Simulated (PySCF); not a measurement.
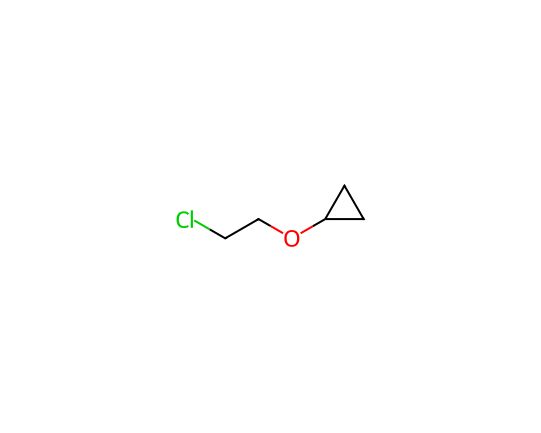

Figure made from data computed with PySCF.

2D structure.

**Transcribe the drawing into SMILES.**

ClCCOC1CC1

**What is the molecular formula?**

C5H9ClO.

**An optimisation with PBE0-D3(BJ)/def2-SVP gave a structure of which point group?**

C1. Other conformers may differ.

The PBE0-D3(BJ)/def2-SVP geometry optimisation behind this (16 atoms in its input) took 1.7 min of wall time on one thread (processor not recorded).
